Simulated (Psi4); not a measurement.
## Single-point calculation, with input and output: H2O2

System: H2O2, SMILES OO.
Method: LCCSD/Sadlej-LPol-ds, RHF (Psi4 1.11).

The atoms were displaced at random from an optimised geometry.

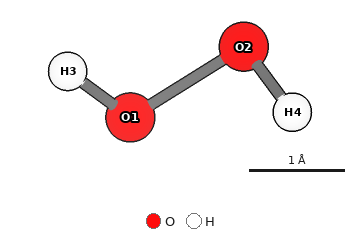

**Figure 1.** The input geometry (ball-and-stick view, seen on its broad side; atoms are numbered from 1 in the order of the input). Bond lengths as drawn: H–O 0.95 to 0.97 Å and O–O 1.44 Å.

## Input file (input.json)
```
{
  "schema_name": "qcschema_input",
  "schema_version": 1,
  "molecule": {
    "schema_name": "qcschema_molecule",
    "schema_version": 2,
    "symbols": ["O", "O", "H", "H"],
    "geometry": [-0.91094626, -1.12034114, 0.08098799, 0.15092298, 1.36273064, 0.4114992, 0.28598926, -2.14753201, 0.95788517, 0.45476637, 1.79944068, -1.33608928],
    "molecular_charge": 0,
    "molecular_multiplicity": 1
  },
  "driver": "energy",
  "model": {
    "method": "lccsd",
    "basis": "Sadlej-LPol-ds"
  },
  "keywords": {
    "reference": "rhf",
    "freeze_core": true,
    "scf_type": "pk"
  }
}
```

Run on 1 thread of Intel Xeon @ 2.90GHz (Ice Lake), 16 GiB of memory available, shared host.

Launch command:
```bash
psi4 --qcschema input.json -n 1 --memory 1600MB
```

## The program's output
```
Psi4 1.11 release

   => Loading Basis Set <=

    Name: SADLEJ-LPOL-DS
    Role: ORBITAL
    Keyword: BASIS

         ---------------------------------------------------------
                                   SCF
                              RHF Reference
                        1 Threads,   1525 MiB Core
         ---------------------------------------------------------

  ==> Geometry <==

    Molecular point group: c1
    Full point group: C1

    Geometry (in Bohr), charge = 0, multiplicity = 1:

       Center              X                  Y                   Z               Mass
    ------------   -----------------  -----------------  -----------------  -----------------
         O           -0.575413409428    -1.224035729034    -0.139450808083    15.994914619570
         O            0.486455830572     1.259036050966     0.191060401917    15.994914619570
         H            0.621522110572    -2.251226599034     0.737446371917     1.007825032230
         H            0.790299220572     1.695746090966    -1.556528078083     1.007825032230

  Running in c1 symmetry.

  Rotational constants: A =     10.25976  B =      0.89808  C =      0.86345 [cm^-1]
  Rotational constants: A = 307579.74407  B =  26923.84032  C =  25885.53158 [MHz]
  Nuclear repulsion =   37.076481083741619

  Charge       = 0
  Multiplicity = 1
  Electrons    = 18
  Nalpha       = 9
  Nbeta        = 9

  ==> Algorithm <==

  SCF Algorithm Type is PK.
  DIIS enabled.
  MOM disabled.
  Fractional occupation disabled.
  Guess Type is SAD.
  Energy threshold   = 1.00e-08
  Density threshold  = 1.00e-08
  Integral threshold = 1.00e-12

  ==> Primary Basis <==

  Basis Set: SADLEJ-LPOL-DS
    Blend: SADLEJ-LPOL-DS
    Number of shells: 42
    Number of basis functions: 98
    Number of Cartesian functions: 104
    Spherical Harmonics?: true
    Max angular momentum: 2

  ==> Integral Setup <==

  Using in-core PK algorithm.
   Calculation information:
      Number of atoms:                   4
      Number of AO shells:              42
      Number of primitives:            160
      Number of atomic orbitals:       104
      Number of basis functions:        98

      Integral cutoff                 1.00e-12
      Number of threads:                 1

  Performing in-core PK
  Using 23537052 doubles for integral storage.
  We computed 408146 shell quartets total.
  Whereas there are 408156 unique shell quartets.

  ==> DiskJK: Disk-Based J/K Matrices <==

    J tasked:                  Yes
    K tasked:                  Yes
    wK tasked:                  No
    Memory [MiB]:             1144
    Schwarz Cutoff:          1E-12

  Minimum eigenvalue in the overlap matrix is 2.9483961786E-05.
  Reciprocal condition number of the overlap matrix is 2.8652403462E-06.
    Using symmetric orthogonalization.

  ==> Pre-Iterations <==

  SCF Guess: Superposition of Atomic Densities via on-the-fly atomic UHF (no occupation information).

   -------------------------
    Irrep   Nso     Nmo
   -------------------------
     A         98      98
   -------------------------
    Total      98      98
   -------------------------

  ==> Iterations <==

                        Total Energy        Delta E     RMS |[F,P]|

   @RHF iter SAD:  -150.01263074342933   -1.50013e+02   0.00000e+00
   @RHF iter   1:  -150.79698230920638   -7.84352e-01   3.45374e-03 ADIIS/DIIS
   @RHF iter   2:  -150.84011227726231   -4.31300e-02   1.38603e-03 ADIIS/DIIS
   @RHF iter   3:  -150.84573184492461   -5.61957e-03   3.02765e-04 ADIIS/DIIS
   @RHF iter   4:  -150.84621537602683   -4.83531e-04   7.93096e-05 DIIS
   @RHF iter   5:  -150.84626502542534   -4.96494e-05   1.70301e-05 DIIS
   @RHF iter   6:  -150.84626857966541   -3.55424e-06   5.00801e-06 DIIS
   @RHF iter   7:  -150.84626899363272   -4.13967e-07   2.75073e-06 DIIS
   @RHF iter   8:  -150.84626909649720   -1.02864e-07   1.47233e-06 DIIS
   @RHF iter   9:  -150.84626913644723   -3.99500e-08   4.62713e-07 DIIS
   @RHF iter  10:  -150.84626914155700   -5.10977e-09   1.07893e-07 DIIS
   @RHF iter  11:  -150.84626914176189   -2.04892e-10   1.58916e-08 DIIS
   @RHF iter  12:  -150.84626914176602   -4.12115e-12   4.96996e-09 DIIS
  Energy and wave function converged.

  ==> Post-Iterations <==

    Orbital Energies [Eh]
    ---------------------

    Doubly Occupied:

       1A    -20.631301     2A    -20.628711     3A     -1.482412
       4A     -1.215618     5A     -0.717650     6A     -0.715009
       7A     -0.615161     8A     -0.522656     9A     -0.482058

    Virtual:

      10A      0.031438    11A      0.040376    12A      0.084386
      13A      0.100669    14A      0.136220    15A      0.139082
      16A      0.148750    17A      0.154628    18A      0.157906
      19A      0.165068    20A      0.173415    21A      0.231468
      22A      0.237563    23A      0.239128    24A      0.252887
      25A      0.270186    26A      0.310785    27A      0.340290
      28A      0.344764    29A      0.395756    30A      0.410745
      31A      0.488770    32A      0.496082    33A      0.504206
      34A      0.519567    35A      0.529465    36A      0.546859
      37A      0.549552    38A      0.570550    39A      0.604239
      40A      0.613818    41A      0.666973    42A      0.681302
      43A      0.705443    44A      0.718202    45A      0.736605
      46A      0.755207    47A      0.760023    48A      0.783682
      49A      0.811395    50A      0.852404    51A      0.935925
      52A      0.990171    53A      1.030377    54A      1.260062
      55A      1.351887    56A      1.357508    57A      1.418366
      58A      1.421933    59A      1.537679    60A      1.563515
      61A      1.591211    62A      1.660884    63A      1.686088
      64A      1.726911    65A      1.805537    66A      1.875981
      67A      1.980451    68A      2.053131    69A      2.063298
      70A      2.318546    71A      2.336635    72A      2.447550
      73A      2.677763    74A      2.733018    75A      2.772112
      76A      3.006642    77A      3.156038    78A      3.325435
      79A      4.104662    80A      4.138823    81A      4.603992
      82A      4.767928    83A      4.833973    84A      4.843391
      85A      4.946098    86A      5.012849    87A      5.161870
      88A      5.213368    89A      5.396036    90A      5.429206
      91A      5.642403    92A      5.662829    93A      5.718093
      94A      6.175483    95A      6.190445    96A      6.573036
      97A     43.535570    98A     43.762371

    Final Occupation by Irrep:
              A
    DOCC [     9 ]
    NA   [     9 ]
    NB   [     9 ]

  @RHF Final Energy:  -150.84626914176602

   => Energetics <=

    Nuclear Repulsion Energy =             37.0764810837416192
    One-Electron Energy =                -281.8243477643467259
    Two-Electron Energy =                  93.9015975388390842
    Total Energy =                       -150.8462691417660153

Computation Completed

Properties will be evaluated at   0.000000,   0.000000,   0.000000 [a0]

Properties computed using the SCF density matrix

 Multipole Moments:

 ------------------------------------------------------------------------------------
     Multipole            Electronic (a.u.)      Nuclear  (a.u.)        Total (a.u.)
 ------------------------------------------------------------------------------------

 L = 1.  Multiply by 2.5417464519 to convert [e a0] to [Debye]
 Dipole X            :         -0.1375535            0.7001607            0.5626072
 Dipole Y            :          0.0630447           -0.2754779           -0.2124333
 Dipole Z            :          0.0881565           -0.4062050           -0.3180485
 Magnitude           :                                                    0.6803011

 ------------------------------------------------------------------------------------

	total time  =         34 seconds =       0.57 minutes
 MINTS: Wrapper to libmints.

   Calculation information:
      Number of threads:                 1
      Number of atoms:                   4
      Number of AO shells:              42
      Number of SO shells:              42
      Number of primitives:            160
      Number of atomic orbitals:       104
      Number of basis functions:        98

      Number of irreps:                  1
      Integral cutoff                 1.00e-12
      Number of functions per irrep: [  98 ]

 OEINTS: Overlap, kinetic, potential, dipole, and quadrupole integrals
         stored in file 35.

      Computing two-electron integrals...done
      Computed 11371836 non-zero two-electron integrals.
        Stored in file 33.

        ==> Transform all two-electron integrals <==

	Presorting SO-basis two-electron integrals.
	Sorting File: SO Ints (nn|nn) nbuckets = 1
	Constructing frozen core operators
	Starting first half-transformation.
	Sorting half-transformed integrals.
	First half integral transformation complete.
	Starting second half-transformation.
	Two-electron integral transformation complete.

	total time  =          5 seconds =       0.08 minutes

        **********************************************************
        *                                                        *
        *                   CCSD Integral Sort                   *
        *                                                        *
        **********************************************************

        CC integral sort will use                    734.25 mb

        Number of (ab|cd) temporary files:                2
        Number of (ab|ci) temporary files:                3
        Starting temporary file number:                 270

        Initial sort........done.

        Sort (IJ|KL)........done.
        Sort (IJ|KA) 1/2....done.
        Sort (IJ|KA) 2/2....done.
        Sort (IA|JB)........done.
        Sort (IJ|AB)........done.
        Sort (IA|BC) 1/3....done.
        Sort (IA|BC) 2/3....done.
        Sort (IA|BC) 3/3....done.
        Sort (AB|CD) 1/2....done.
        Sort (AB|CD) 2/2....done.

	total time  =          3 seconds =       0.05 minutes

        *******************************************************
        *                                                     *
        *                       CEPA(0)                       *
        *        Coupled Electron Pair Approximation          *
        *                  (Linearized CCSD)                  *
        *                                                     *
        *                                                     *
        *******************************************************

  ==> Input parameters <==

        Freeze core orbitals?                 yes
        Use frozen natural orbitals?           no
        r_convergence:                  1.000e-07
        e_convergence:                  1.000e-06
        Number of DIIS vectors:                 8
        Number of frozen core orbitals:         2
        Number of active occupied orbitals:     7
        Number of active virtual orbitals:     89
        Number of frozen virtual orbitals:      0

  ==> Memory <==

        available memory =                           1525.88 mb
        minimum memory requirements for QCISD =         9.02 mb
        (T) algorithm:                                  6.17 mb (low-memory)
        memory requirements for QCISD(T) =              6.17 mb

  ==> Define tiling <==

        v(ab,cd) diagrams will be evaluated in   1 blocks.
        v(ab,ci) diagrams will be evaluated in   1 blocks over ov2.
        v(ab,ci) diagrams will be evaluated in   1 blocks over ov.

  Allocate cpu memory (   131.40 mb).....done.
  Initialize cpu memory..................done.

  Begin CEPA(0) iterations

   Iter  DIIS          Energy       d(Energy)          |d(T)|     time
      0   0 1   -0.4608881972    6.7067661353    0.2975867594        0
      1   1 1   -0.4613748878   -0.0004866907    0.0590329663        1
      2   2 1   -0.4793862101   -0.0180113222    0.0275308486        0
      3   3 1   -0.4819798015   -0.0025935914    0.0135078142        0
      4   4 1   -0.4829451578   -0.0009653563    0.0043782065        1
      5   5 1   -0.4830461667   -0.0001010089    0.0022855685        0
      6   6 1   -0.4830723180   -0.0000261514    0.0011337037        1
      7   7 1   -0.4830802195   -0.0000079014    0.0006588059        0
      8   8 1   -0.4830829577   -0.0000027382    0.0004532543        0
      9   8 2   -0.4830844691   -0.0000015115    0.0003373577        1
     10   8 3   -0.4830854300   -0.0000009609    0.0002543954        0
     11   8 4   -0.4830862211   -0.0000007911    0.0001584234        0
     12   8 5   -0.4830865809   -0.0000003598    0.0000744039        1
     13   8 6   -0.4830866390   -0.0000000582    0.0000310863        0
     14   8 7   -0.4830866447   -0.0000000057    0.0000137304        1
     15   8 8   -0.4830866456   -0.0000000009    0.0000071607        0
     16   8 1   -0.4830866458   -0.0000000002    0.0000031310        0
     17   8 2   -0.4830866459   -0.0000000000    0.0000017352        1
     18   8 3   -0.4830866459   -0.0000000000    0.0000010347        0
     19   8 4   -0.4830866459   -0.0000000000    0.0000005535        1
     20   8 5   -0.4830866459   -0.0000000000    0.0000003383        0
     21   8 6   -0.4830866459   -0.0000000000    0.0000002631        0
     22   8 7   -0.4830866459   -0.0000000000    0.0000001905        1
     23   8 8   -0.4830866459   -0.0000000000    0.0000001242        0
     24   8 1   -0.4830866459   -0.0000000000    0.0000000760        1

  CEPA(0) iterations converged!

  CEPA(0) variational energy:      -0.483086645890
  CEPA(0) transition energy:       -0.483086645401

        OS SCS-MP2 correlation energy:          -0.410373058172
        SS SCS-MP2 correlation energy:          -0.039636882896
        SCS-MP2 correlation energy:             -0.450009941068
      * SCS-MP2 total energy:                 -151.296279082834

        OS MP2 correlation energy:              -0.341977548476
        SS MP2 correlation energy:              -0.118910648689
        MP2 correlation energy:                 -0.460888197165
      * MP2 total energy:                     -151.307157338931

        OS CEPA(0) correlation energy:          -0.379003551634
        SS CEPA(0) correlation energy:          -0.104083093766
        CEPA(0) correlation energy:             -0.483086645890
      * CEPA(0) total energy:                 -151.329355787656

  Total time for CEPA(0) iterations:       5.45 s (user)
                                        3.70 s (system)
                                          10 s (total)

  Time per iteration:                   0.23 s (user)
                                        0.15 s (system)
                                        0.42 s (total)

	total time  =         10 seconds =       0.17 minutes

    Psi4 run time: 0:01:14.24
```

## File result.json
```
{
 "driver": "energy",
 "model": {
  "method": "lccsd",
  "basis": "Sadlej-LPol-ds"
 },
 "success": true,
 "return_result": -151.3293557876562,
 "properties": {
  "calcinfo_nbasis": 98,
  "calcinfo_nmo": 98,
  "calcinfo_nalpha": 9,
  "calcinfo_nbeta": 9,
  "calcinfo_natom": 4,
  "nuclear_repulsion_energy": 37.07648108374162,
  "return_energy": -151.3293557876562,
  "scf_one_electron_energy": -281.8243477643467,
  "scf_two_electron_energy": 93.90159753883908,
  "scf_dipole_moment": [0.562607233069208, -0.21243327193891615, -0.31804850203021995],
  "scf_total_energy": -150.84626914176602,
  "scf_iterations": 12,
  "mp2_same_spin_correlation_energy": -0.11891064868857361,
  "mp2_opposite_spin_correlation_energy": -0.3419775484763015,
  "mp2_singles_energy": 0.0,
  "mp2_doubles_energy": -0.4608881971648751,
  "mp2_correlation_energy": -0.4608881971648751,
  "mp2_total_energy": -151.3071573389309
 }
}
```

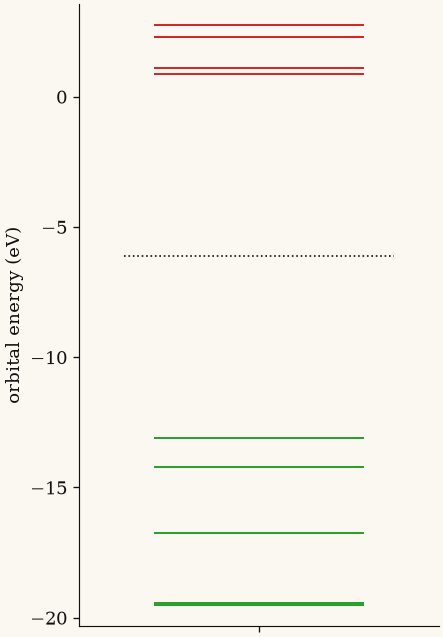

**Figure 2.** Orbital energies near the frontier (SCF reference); the dotted line parts filled from empty levels, and levels within 0.02 eV of each other stand side by side. Highest filled −13.12 eV, lowest empty 0.86 eV, 13.98 eV apart.

## Results in brief

```tsv
quantity	value
outcome	converged
total energy	−151.329356 hartree
SCF energy	−150.846269 hartree
MP2 energy	−151.307157 hartree
correlation energy	−0.483087 hartree
basis functions	98
HOMO of the SCF reference	−13.12 eV
LUMO of the SCF reference	0.86 eV
wall time	76 s
peak memory	0.87 GiB
```
